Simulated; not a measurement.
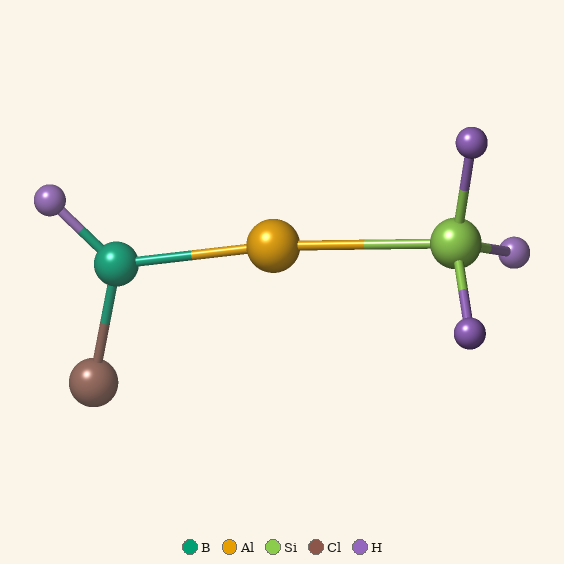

The species has charge +1 and is a spin singlet. The geometry was computed by an optimisation with PBE-D4/def2-SVP. No frequency run is at hand to confirm it as a minimum. Method: RKS PBE-D4/def2-SVP.

What is the dispersion correction?

Answer. −15.1 kJ/mol.

Timing: the run behind this (8 atoms in its input) took 47 s on 2 threads of Arm Neoverse V2. The host was shared, and the program was a development build.
